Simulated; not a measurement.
# C2H3FOSi (SMILES C#CO[SiH2]F): what the fields show

The calculation's input:

```
crystal:
  periodic: [false, false, false]
  atoms:
    - { symbol: C, position_ang: [-0.87219, 1.92498, 1.16864] }
    - { symbol: C, position_ang: [-0.71931, 0.87979, 0.60563] }
    - { symbol: O, position_ang: [-0.55957, -0.24231, 0.00642] }
    - { symbol: Si, position_ang: [0.63535, -1.0829, -0.68952] }
    - { symbol: F, position_ang: [1.61183, -1.24264, 0.56358] }
    - { symbol: H, position_ang: [-1.05692, 2.82845, 1.66136] }
    - { symbol: H, position_ang: [1.32934, -0.29719, -1.69293] }
    - { symbol: H, position_ang: [0.19885, -2.40976, -1.08192] }
basis:
  gaussian: { orbitals: def2-SVP }
hamiltonian:
  xc: lda
relax:
  f_tol: 0.015
  max_steps: 40
output:
  orbitals: {}
```

Launched as:

```sh
dft run input.yaml --threads 1 --pin off --max-ram 2048MiB --backend cpu --events-out ev --progress --plain --runs-dir out
```

The fields are those of the relaxed geometry.

Method: RKS LDA/def2-SVP.

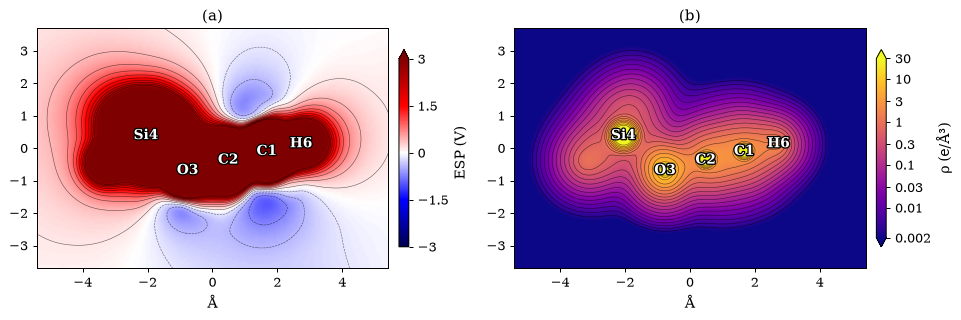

Figure 1. (a) molecular electrostatic potential; (b) electron density on the plane of atoms C2, O3 and Si4.

### Interpret the plot.

- Atoms in the plane: C, O, Si and H.
- C–C (1.22 Å): ρ at the midpoint is about 2.5 e/Å³.
- C–O (1.29 Å): ρ at the midpoint is about 2.6 e/Å³.
- Si–O (1.68 Å): ρ at the midpoint is about 1 e/Å³.
- C–H (1.08 Å): ρ at the midpoint is about 1.9 e/Å³.
- In this plane, outside the dense part of the molecule, the potential is most negative (−1.0 V) near C1.

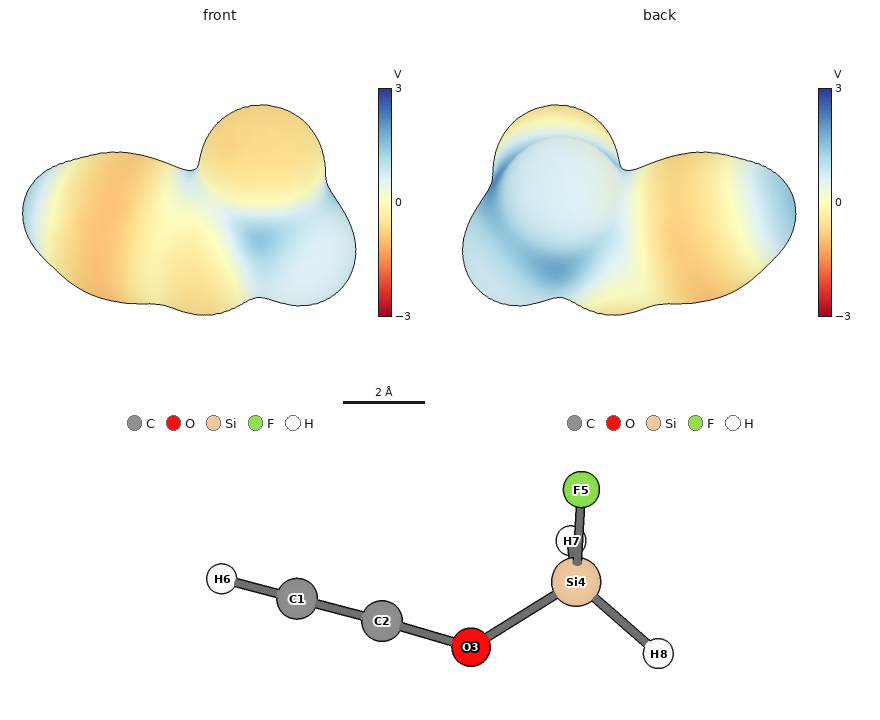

Figure 2. The electrostatic potential painted on the density surface at 0.002 e/bohr³, seen from the front and from behind; the colour scale runs from red (negative) to blue (positive). The bare structure is drawn below in the same view.

### Which sites attract a positive test charge, and which a negative one?

A positive charge is drawn to the negative regions and a negative charge to the positive ones. The most negative region (about −0.9 V) lies over C1 and C2, the most positive (about +2.0 V) over Si4.

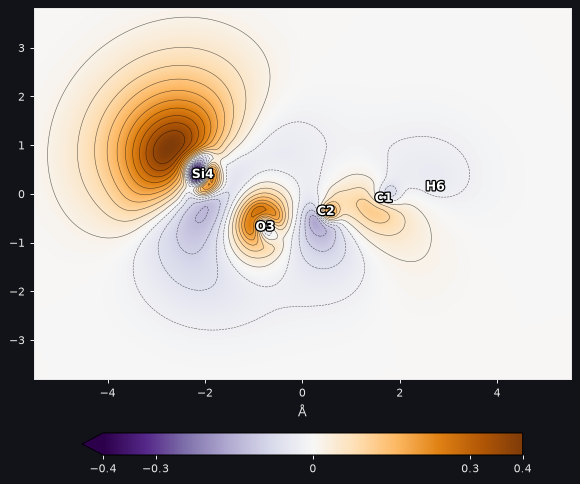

Figure 3. The LUMO on the plane of atoms C2, O3 and Si4 (values in Å⁻³ᐟ²; the overall sign is arbitrary).

### What is the character of this orbital?

It lies mainly on Si4 (about 60 %), F5 (about 10 %), O3 (about 10 %), H8 (about 5 %) and H7 (about 5 %). Its energy is −0.69 eV.

Timing: the LDA/def2-SVP relaxation behind this (8 atoms in its input) took 11 s (wall time) on one thread of Intel Xeon Platinum 8488C (Sapphire Rapids), with a peak memory of 0.16 GiB. The host was shared, and the program was a development build.
